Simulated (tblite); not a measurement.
Run report: C5H10NPSi, geometry relaxation (part 1 of 2)

System: C5H10NPSi.
Method: GFN2-xTB geometry optimisation, gas phase (tblite 0.8.0).

It belongs to a series of runs on one base structure; here: constitutional isomer.

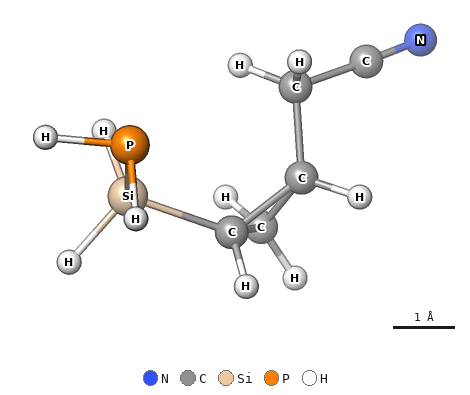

Figure 1. The starting structure (ball-and-stick view, seen at a tilt).

Input
```
{"job": {"kind": "relax", "xc": "GFN2-xTB", "basis": "xTB"}, "charge": 0, "multiplicity": 1}
N     -4.019100     0.545600     1.138500
C     -2.889200     0.352600     1.102200
C     -1.428100     0.086400     1.092700
C     -0.939600     0.755400    -0.177800
C     -0.898500    -0.019100    -1.464300
C      0.385400     0.434400    -0.833000
Si     1.593300    -0.848000    -0.206800
P      2.617000    -0.006200     1.581100
H     -1.246900    -0.991300     1.104700
H     -0.959100     0.537400     1.967900
H     -1.237200     1.794100    -0.211900
H     -1.178000    -1.070500    -1.462100
H     -1.234200     0.500700    -2.358000
H      0.907000     1.269300    -1.300500
H      0.867200    -2.068700     0.215700
H      2.606100    -1.175700    -1.217900
H      3.434000     0.917800     0.896700
H      3.611000    -1.007800     1.694600
```

The first line tells a small driver script what to run in tblite; the rest is the geometry in Å.

Launched with:
```bash
OMP_NUM_THREADS=1 python <driver script> task.json out
```

Log
```
step      E/eV     max force
  0    -623.13079    1.252
  1    -623.18844    0.572
  2    -623.21724    1.236
  3    -623.21224    2.530
  4    -623.24222    0.330
  5    -623.24879    0.200
  6    -623.25404    0.261
  7    -623.25615    0.149
  8    -623.25841    0.097
  9    -623.26024    0.127
 10    -623.26210    0.136
 11    -623.26389    0.107
 12    -623.26565    0.098
 13    -623.26711    0.120
 14    -623.26840    0.097
 15    -623.26974    0.092
 16    -623.27113    0.077
 17    -623.27229    0.084
 18    -623.27307    0.077
 19    -623.27362    0.059
 20    -623.27415    0.073
 21    -623.27475    0.082
 22    -623.27539    0.073
 23    -623.27602    0.071
 24    -623.27660    0.058
 25    -623.27713    0.060
 26    -623.27761    0.060
 27    -623.27813    0.059
 28    -623.27877    0.068
 29    -623.27953    0.069
 30    -623.28024    0.077
 31    -623.28073    0.054
 32    -623.28105    0.043
 33    -623.28132    0.044
 34    -623.28160    0.041
 35    -623.28186    0.042
 36    -623.28210    0.034
 37    -623.28232    0.040
 38    -623.28253    0.041
 39    -623.28273    0.040
 40    -623.28288    0.035
 41    -623.28299    0.020
 42    -623.28309    0.025
 43    -623.28320    0.029
 44    -623.28332    0.035
 45    -623.28346    0.032
 46    -623.28362    0.051
 47    -623.28383    0.068
 48    -623.28406    0.044
 49    -623.28427    0.039
 50    -623.28444    0.038
 51    -623.28460    0.050
 52    -623.28481    0.068
 53    -623.28513    0.071
 54    -623.28550    0.066
 55    -623.28583    0.046
 56    -623.28607    0.034
 57    -623.28628    0.043
 58    -623.28655    0.062
 59    -623.28693    0.061
 60    -623.28742    0.056
 61    -623.28799    0.078
 62    -623.28861    0.080
 63    -623.28917    0.082
 64    -623.28961    0.060
 65    -623.28995    0.052
 66    -623.29027    0.050
 67    -623.29065    0.055
 68    -623.29105    0.059
 69    -623.29135    0.049
 70    -623.29153    0.037
 71    -623.29169    0.034
 72    -623.29193    0.052
 73    -623.29230    0.089
 74    -623.29277    0.086
 75    -623.29320    0.075
 76    -623.29356    0.049
 77    -623.29392    0.056
 78    -623.29430    0.063
 79    -623.29457    0.067
 80    -623.29470    0.024
 81    -623.29478    0.028
 82    -623.29490    0.037
 83    -623.29516    0.057
 84    -623.29553    0.068
 85    -623.29593    0.046
 86    -623.29620    0.045
 87    -623.29638    0.042
 88    -623.29660    0.044
 89    -623.29693    0.072
 90    -623.29739    0.063
 91    -623.29782    0.050
 92    -623.29811    0.040
 93    -623.29830    0.037
 94    -623.29849    0.053
 95    -623.29869    0.045
 96    -623.29887    0.035
 97    -623.29899    0.028
 98    -623.29906    0.022
 99    -623.29910    0.016
100    -623.29912    0.012
101    -623.29913    0.007
```

Trajectory as extended XYZ (Å, eV, eV/Å), 27 of the 102 frames kept, from step=0 to step=101
```
18
Properties=species:S:1:pos:R:3:forces:R:3 step=0 energy=-623.13079
N    -4.0191    0.5456    1.1385    0.6470  -0.0440  -0.1410
C    -2.8892    0.3526    1.1022    0.5970  -0.4240   0.5330
C    -1.4281    0.0864    1.0927   -1.1420   0.3840  -0.3400
C    -0.9396    0.7554   -0.1778    0.4600  -0.4120  -0.2330
C    -0.8985   -0.0191   -1.4643   -0.3960   0.4950  -0.2530
C     0.3854    0.4344   -0.8330    0.0080  -0.0720   0.0380
Si    1.5933   -0.8480   -0.2068    0.1690  -0.5120   0.2230
P     2.6170   -0.0062    1.5811    0.5310   0.0810   0.3540
H    -1.2469   -0.9913    1.1047   -0.0790   0.1160  -0.0660
H    -0.9591    0.5374    1.9679   -0.1000   0.0210   0.1040
H    -1.2372    1.7941   -0.2119   -0.0730   0.1060  -0.1600
H    -1.1780   -1.0705   -1.4621    0.2040   0.2800   0.1160
H    -1.2342    0.5007   -2.3580    0.0490  -0.1600   0.0870
H     0.9070    1.2693   -1.3005   -0.3330   0.0120  -0.0160
H     0.8672   -2.0687    0.2157    0.1780   0.1470  -0.0810
H     2.6061   -1.1757   -1.2179   -0.1570  -0.0520  -0.1400
H     3.4340    0.9178    0.8967   -0.2010  -0.4670   0.1790
H     3.6110   -1.0078    1.6946   -0.3630   0.5010  -0.2020
18
Properties=species:S:1:pos:R:3:forces:R:3 step=4 energy=-623.24222
N    -3.9916    0.5441    1.1315    0.1910  -0.0580   0.0320
C    -2.8674    0.3292    1.1349   -0.3230   0.0200   0.0670
C    -1.4495    0.0970    1.0821    0.2820  -0.0380   0.0100
C    -0.9288    0.7511   -0.1843   -0.0590   0.1060   0.0350
C    -0.9105    0.0002   -1.4706    0.0770  -0.0190  -0.0660
C     0.3895    0.4208   -0.8332    0.0150  -0.0370  -0.0110
Si    1.6067   -0.8672   -0.1907    0.0630   0.1400   0.0920
P     2.6322    0.0009    1.6071   -0.2700   0.0560   0.1680
H    -1.2562   -0.9767    1.0985   -0.0020  -0.0490  -0.0780
H    -0.9737    0.5358    1.9645   -0.0250   0.0460   0.0300
H    -1.2364    1.7921   -0.2251    0.0600   0.0250  -0.1030
H    -1.1649   -1.0507   -1.4546    0.0200   0.0470   0.0400
H    -1.2366    0.4991   -2.3671   -0.0240   0.0500  -0.1130
H     0.8836    1.2706   -1.3003   -0.1230  -0.0220   0.0290
H     0.8767   -2.0673    0.2134    0.0350  -0.1310   0.0460
H     2.5946   -1.1809   -1.2294   -0.0920  -0.0570  -0.0840
H     3.4266    0.8883    0.9048    0.0620  -0.1000  -0.0270
H     3.5970   -0.9803    1.6803    0.1130   0.0190  -0.0670
18
Properties=species:S:1:pos:R:3:forces:R:3 step=8 energy=-623.25841
N    -3.9863    0.5393    1.1369    0.0320  -0.0490   0.0670
C    -2.8641    0.3209    1.1473   -0.0320   0.0260  -0.0450
C    -1.4399    0.0971    1.0816   -0.0090   0.0100  -0.0120
C    -0.9295    0.7568   -0.1879   -0.0280  -0.0050  -0.0070
C    -0.9069    0.0056   -1.4790   -0.0240  -0.0070   0.0230
C     0.3886    0.4167   -0.8332   -0.0100   0.0440   0.0030
Si    1.6114   -0.8615   -0.1772   -0.0700  -0.0210  -0.0110
P     2.6156    0.0068    1.6317    0.0570  -0.0330  -0.0320
H    -1.2544   -0.9797    1.0858    0.0620   0.0340  -0.0340
H    -0.9761    0.5413    1.9688    0.0380  -0.0250  -0.0340
H    -1.2284    1.7990   -0.2412    0.0260   0.0210  -0.0140
H    -1.1611   -1.0427   -1.4489   -0.0300  -0.0260  -0.0220
H    -1.2368    0.5028   -2.3798    0.0460  -0.0170   0.0150
H     0.8662    1.2718   -1.2986    0.0440   0.0420  -0.0140
H     0.8892   -2.0795    0.2180    0.0810  -0.0040   0.0220
H     2.5761   -1.1890   -1.2407   -0.0950  -0.0050   0.0200
H     3.4269    0.8665    0.9075   -0.0510  -0.0040   0.0350
H     3.6004   -0.9660    1.6705   -0.0380   0.0200   0.0380
18
Properties=species:S:1:pos:R:3:forces:R:3 step=12 energy=-623.26565
N    -3.9856    0.5247    1.1588   -0.0060  -0.0180   0.0200
C    -2.8612    0.3205    1.1439    0.0320  -0.0540   0.0750
C    -1.4364    0.1006    1.0763    0.0140   0.0350  -0.0560
C    -0.9344    0.7632   -0.1934    0.0400   0.0500  -0.0130
C    -0.9084    0.0050   -1.4791    0.0140   0.0170  -0.0220
C     0.3853    0.4257   -0.8325    0.0230  -0.0300  -0.0100
Si    1.5968   -0.8579   -0.1710    0.0260   0.0040   0.0230
P     2.6100    0.0021    1.6377   -0.0570   0.0010  -0.0040
H    -1.2362   -0.9743    1.0688   -0.0040   0.0470  -0.0140
H    -0.9657    0.5392    1.9633   -0.0030  -0.0080  -0.0430
H    -1.2188    1.8089   -0.2533   -0.0610   0.0010   0.0190
H    -1.1669   -1.0441   -1.4516    0.0140   0.0400   0.0020
H    -1.2252    0.5008   -2.3839   -0.0070  -0.0050  -0.0190
H     0.8674    1.2807   -1.2998   -0.0040  -0.0450   0.0110
H     0.9154   -2.0920    0.2294   -0.0270  -0.0370   0.0480
H     2.5408   -1.1954   -1.2435   -0.0060   0.0030  -0.0360
H     3.4168    0.8584    0.9154   -0.0020   0.0800  -0.0140
H     3.5977   -0.9595    1.6762    0.0150  -0.0790   0.0330
18
Properties=species:S:1:pos:R:3:forces:R:3 step=16 energy=-623.27113
N    -3.9816    0.5055    1.1840    0.0190  -0.0410   0.0450
C    -2.8557    0.3091    1.1574   -0.0290   0.0300  -0.0260
C    -1.4308    0.1099    1.0623    0.0070  -0.0330   0.0530
C    -0.9320    0.7772   -0.2028   -0.0570  -0.0220  -0.0100
C    -0.9057    0.0110   -1.4842    0.0070   0.0140  -0.0260
C     0.3866    0.4259   -0.8334   -0.0100   0.0120   0.0180
Si    1.5902   -0.8612   -0.1621   -0.0020  -0.0580  -0.0270
P     2.6018   -0.0017    1.6423    0.0580   0.0050   0.0080
H    -1.2216   -0.9607    1.0494    0.0090  -0.0570  -0.0310
H    -0.9564    0.5381    1.9494    0.0390   0.0620   0.0230
H    -1.2258    1.8199   -0.2599   -0.0080   0.0220  -0.0160
H    -1.1685   -1.0359   -1.4524   -0.0040   0.0040   0.0140
H    -1.2174    0.4991   -2.3941    0.0010   0.0270  -0.0350
H     0.8703    1.2779   -1.3003    0.0600  -0.0200  -0.0260
H     0.9307   -2.1077    0.2505   -0.0360   0.0350   0.0220
H     2.5102   -1.1999   -1.2551    0.0270   0.0010  -0.0200
H     3.4040    0.8680    0.9220   -0.0280  -0.0090   0.0330
H     3.5928   -0.9682    1.6887   -0.0510   0.0300   0.0000
18
Properties=species:S:1:pos:R:3:forces:R:3 step=19 energy=-623.27362
N    -3.9805    0.4917    1.2016    0.0280  -0.0300   0.0290
C    -2.8532    0.3058    1.1620   -0.0050  -0.0010   0.0110
C    -1.4275    0.1111    1.0606    0.0190   0.0050  -0.0170
C    -0.9361    0.7825   -0.2084    0.0010  -0.0130   0.0100
C    -0.9033    0.0153   -1.4901   -0.0320   0.0080   0.0210
C     0.3864    0.4270   -0.8321   -0.0070   0.0040  -0.0040
Si    1.5874   -0.8676   -0.1612   -0.0040   0.0260  -0.0120
P     2.6007   -0.0030    1.6447   -0.0590  -0.0030  -0.0070
H    -1.2140   -0.9607    1.0372   -0.0070   0.0230   0.0140
H    -0.9472    0.5449    1.9448   -0.0020  -0.0050  -0.0340
H    -1.2312    1.8269   -0.2641    0.0210  -0.0420  -0.0150
H    -1.1696   -1.0309   -1.4515   -0.0060   0.0080  -0.0180
H    -1.2136    0.5017   -2.4028    0.0230   0.0080   0.0040
H     0.8793    1.2723   -1.3030    0.0320  -0.0160   0.0000
H     0.9315   -2.1115    0.2641   -0.0360   0.0330   0.0060
H     2.5004   -1.2018   -1.2633    0.0150  -0.0060   0.0120
H     3.3958    0.8740    0.9282    0.0120  -0.0220   0.0160
H     3.5862   -0.9715    1.6951    0.0060   0.0230  -0.0160
18
Properties=species:S:1:pos:R:3:forces:R:3 step=23 energy=-623.27602
N    -3.9759    0.4698    1.2282   -0.0270  -0.0060   0.0210
C    -2.8472    0.3005    1.1705    0.0170  -0.0210   0.0180
C    -1.4222    0.1138    1.0552   -0.0140   0.0090  -0.0040
C    -0.9374    0.7849   -0.2132    0.0390   0.0170  -0.0260
C    -0.9064    0.0206   -1.4936    0.0540  -0.0270  -0.0380
C     0.3853    0.4274   -0.8335    0.0230  -0.0260  -0.0360
Si    1.5829   -0.8688   -0.1637   -0.0060  -0.0100   0.0060
P     2.5864   -0.0048    1.6458    0.0090   0.0010   0.0010
H    -1.2077   -0.9566    1.0293    0.0110  -0.0100   0.0260
H    -0.9371    0.5512    1.9330    0.0180  -0.0060   0.0200
H    -1.2319    1.8265   -0.2725    0.0020   0.0500   0.0050
H    -1.1732   -1.0246   -1.4562   -0.0190  -0.0210  -0.0290
H    -1.2042    0.5072   -2.4100   -0.0110   0.0130   0.0120
H     0.8949    1.2626   -1.3056   -0.0420   0.0160   0.0020
H     0.9217   -2.1044    0.2785   -0.0240   0.0220  -0.0200
H     2.4947   -1.2056   -1.2673    0.0000  -0.0110   0.0330
H     3.3897    0.8731    0.9400   -0.0110   0.0010   0.0080
H     3.5788   -0.9666    1.6968   -0.0180   0.0080   0.0010
18
Properties=species:S:1:pos:R:3:forces:R:3 step=27 energy=-623.27813
N    -3.9729    0.4487    1.2562    0.0440  -0.0140   0.0150
C    -2.8426    0.2928    1.1816   -0.0150   0.0160  -0.0080
C    -1.4172    0.1178    1.0499    0.0230  -0.0050   0.0080
C    -0.9327    0.7885   -0.2219   -0.0320  -0.0280   0.0100
C    -0.9006    0.0202   -1.5029   -0.0410   0.0220   0.0120
C     0.3889    0.4236   -0.8419   -0.0110   0.0310   0.0110
Si    1.5794   -0.8710   -0.1637    0.0060   0.0080   0.0200
P     2.5743   -0.0054    1.6478    0.0060   0.0120   0.0250
H    -1.2005   -0.9533    1.0294    0.0140   0.0140  -0.0040
H    -0.9257    0.5547    1.9258   -0.0050   0.0020  -0.0050
H    -1.2288    1.8326   -0.2792    0.0400  -0.0430  -0.0080
H    -1.1798   -1.0229   -1.4683    0.0150   0.0150  -0.0210
H    -1.1986    0.5151   -2.4144   -0.0070  -0.0040  -0.0220
H     0.8994    1.2595   -1.3092   -0.0150   0.0310  -0.0340
H     0.9046   -2.0935    0.2851   -0.0280  -0.0290  -0.0160
H     2.4924   -1.2125   -1.2621    0.0200  -0.0290   0.0140
H     3.3823    0.8732    0.9513   -0.0140   0.0310  -0.0140
H     3.5693   -0.9616    1.6980    0.0000  -0.0310   0.0180
18
Properties=species:S:1:pos:R:3:forces:R:3 step=31 energy=-623.28073
N    -3.9631    0.4174    1.2990   -0.0070   0.0130  -0.0050
C    -2.8327    0.2847    1.1946    0.0510  -0.0120   0.0120
C    -1.4072    0.1218    1.0452   -0.0050  -0.0080  -0.0040
C    -0.9318    0.7873   -0.2319    0.0320   0.0150   0.0140
C    -0.9008    0.0245   -1.5150   -0.0050   0.0140  -0.0030
C     0.3911    0.4256   -0.8525   -0.0130  -0.0120  -0.0170
Si    1.5736   -0.8724   -0.1588   -0.0340   0.0230  -0.0180
P     2.5621   -0.0032    1.6572   -0.0160  -0.0100  -0.0060
H    -1.1851   -0.9474    1.0283    0.0090  -0.0210  -0.0160
H    -0.9101    0.5609    1.9167   -0.0020   0.0250  -0.0080
H    -1.2146    1.8332   -0.2897   -0.0300   0.0050   0.0090
H    -1.1843   -1.0176   -1.4913    0.0320   0.0110   0.0090
H    -1.1941    0.5251   -2.4257   -0.0120  -0.0020   0.0000
H     0.8980    1.2641   -1.3230   -0.0150  -0.0290   0.0110
H     0.8751   -2.0860    0.2878    0.0170   0.0070  -0.0240
H     2.4935   -1.2309   -1.2481    0.0010  -0.0180   0.0370
H     3.3668    0.8823    0.9631   -0.0110  -0.0030  -0.0050
H     3.5549   -0.9631    1.7060    0.0060   0.0010   0.0150
18
Properties=species:S:1:pos:R:3:forces:R:3 step=35 energy=-623.28186
N    -3.9555    0.4084    1.3133    0.0270   0.0100  -0.0060
C    -2.8250    0.2799    1.2016   -0.0250  -0.0060  -0.0050
C    -1.4010    0.1213    1.0432    0.0190   0.0010   0.0000
C    -0.9291    0.7892   -0.2339   -0.0380  -0.0020  -0.0180
C    -0.9027    0.0289   -1.5195   -0.0010  -0.0100   0.0020
C     0.3897    0.4253   -0.8591    0.0060   0.0220   0.0060
Si    1.5670   -0.8701   -0.1589    0.0210  -0.0170   0.0100
P     2.5548   -0.0043    1.6595   -0.0140  -0.0020  -0.0030
H    -1.1769   -0.9482    1.0246    0.0160   0.0130   0.0020
H    -0.9046    0.5677    1.9116    0.0150  -0.0110  -0.0020
H    -1.2151    1.8343   -0.2912   -0.0150   0.0050   0.0150
H    -1.1796   -1.0141   -1.4977   -0.0090  -0.0150   0.0100
H    -1.1959    0.5290   -2.4305   -0.0160   0.0070   0.0080
H     0.8957    1.2625   -1.3279    0.0300   0.0240  -0.0170
H     0.8672   -2.0830    0.2831   -0.0030  -0.0130  -0.0080
H     2.4945   -1.2422   -1.2352    0.0120  -0.0070   0.0030
H     3.3578    0.8847    0.9664   -0.0120  -0.0170   0.0020
H     3.5499   -0.9630    1.7123   -0.0110   0.0170   0.0000
18
Properties=species:S:1:pos:R:3:forces:R:3 step=39 energy=-623.28273
N    -3.9466    0.4016    1.3276   -0.0250   0.0070  -0.0060
C    -2.8174    0.2733    1.2070    0.0370   0.0050  -0.0010
C    -1.3932    0.1216    1.0406   -0.0110   0.0030  -0.0020
C    -0.9319    0.7911   -0.2395    0.0360   0.0040   0.0160
C    -0.9037    0.0307   -1.5242    0.0080   0.0050   0.0040
C     0.3897    0.4300   -0.8647    0.0040  -0.0020  -0.0020
Si    1.5628   -0.8706   -0.1587   -0.0170   0.0040  -0.0160
P     2.5430   -0.0055    1.6620   -0.0140   0.0110   0.0230
H    -1.1639   -0.9463    1.0219    0.0160   0.0010   0.0030
H    -0.8942    0.5715    1.9057    0.0130  -0.0120  -0.0010
H    -1.2197    1.8366   -0.2899   -0.0110  -0.0130  -0.0140
H    -1.1780   -1.0138   -1.5023   -0.0070   0.0150   0.0030
H    -1.2008    0.5339   -2.4325   -0.0060  -0.0150   0.0060
H     0.9002    1.2651   -1.3357   -0.0130  -0.0070   0.0090
H     0.8577   -2.0825    0.2773   -0.0070  -0.0120  -0.0010
H     2.4989   -1.2548   -1.2221    0.0130   0.0060  -0.0180
H     3.3460    0.8833    0.9705   -0.0070   0.0010  -0.0040
H     3.5421   -0.9589    1.7187   -0.0090  -0.0010   0.0010
18
Properties=species:S:1:pos:R:3:forces:R:3 step=43 energy=-623.28320
N    -3.9430    0.4042    1.3263    0.0280  -0.0020  -0.0080
C    -2.8135    0.2733    1.2078   -0.0150   0.0080   0.0010
C    -1.3897    0.1211    1.0408    0.0200  -0.0030   0.0110
C    -0.9289    0.7920   -0.2385   -0.0150  -0.0060  -0.0040
C    -0.9033    0.0317   -1.5235   -0.0090  -0.0050   0.0040
C     0.3908    0.4315   -0.8665    0.0010  -0.0070  -0.0010
Si    1.5610   -0.8715   -0.1608    0.0170  -0.0090   0.0080
P     2.5364   -0.0045    1.6653   -0.0100  -0.0080  -0.0240
H    -1.1564   -0.9459    1.0220   -0.0030  -0.0040  -0.0010
H    -0.8887    0.5699    1.9049    0.0060   0.0000   0.0120
H    -1.2251    1.8348   -0.2905    0.0160   0.0030  -0.0090
H    -1.1779   -1.0121   -1.5007   -0.0040  -0.0080   0.0070
H    -1.2061    0.5325   -2.4310    0.0050   0.0030  -0.0010
H     0.8999    1.2667   -1.3371    0.0030   0.0060  -0.0020
H     0.8546   -2.0855    0.2718    0.0030   0.0080  -0.0090
H     2.5043   -1.2571   -1.2198   -0.0110   0.0190   0.0020
H     3.3398    0.8817    0.9700   -0.0140   0.0070   0.0050
H     3.5372   -0.9566    1.7212   -0.0160  -0.0020   0.0080
18
Properties=species:S:1:pos:R:3:forces:R:3 step=47 energy=-623.28383
N    -3.9320    0.4014    1.3312   -0.0230   0.0110  -0.0040
C    -2.8026    0.2734    1.2119    0.0630  -0.0230   0.0120
C    -1.3784    0.1210    1.0429   -0.0130   0.0130  -0.0100
C    -0.9259    0.7921   -0.2395    0.0060   0.0010  -0.0050
C    -0.9045    0.0319   -1.5239    0.0020  -0.0130  -0.0120
C     0.3924    0.4316   -0.8718   -0.0140   0.0060   0.0020
Si    1.5587   -0.8743   -0.1634   -0.0220   0.0220  -0.0190
P     2.5186   -0.0050    1.6651   -0.0100   0.0100   0.0270
H    -1.1430   -0.9459    1.0208   -0.0210   0.0110   0.0060
H    -0.8735    0.5690    1.9056   -0.0040   0.0010  -0.0020
H    -1.2253    1.8338   -0.2970    0.0220   0.0050   0.0240
H    -1.1807   -1.0114   -1.5001    0.0050  -0.0170   0.0030
H    -1.2100    0.5328   -2.4305    0.0030   0.0030   0.0030
H     0.9007    1.2686   -1.3413   -0.0030  -0.0230  -0.0050
H     0.8460   -2.0857    0.2625    0.0030  -0.0120  -0.0050
H     2.5078   -1.2565   -1.2152    0.0100   0.0040  -0.0260
H     3.3221    0.8837    0.9742   -0.0030   0.0080   0.0020
H     3.5207   -0.9540    1.7301   -0.0010  -0.0060   0.0070
```

The GFN2-xTB geometry optimisation behind this (18 atoms in its input) took 2.8 s (wall time) on one thread of Intel Xeon at 2.5 GHz, with a peak memory of 0.18 GiB. The host was shared, so the time is rough.
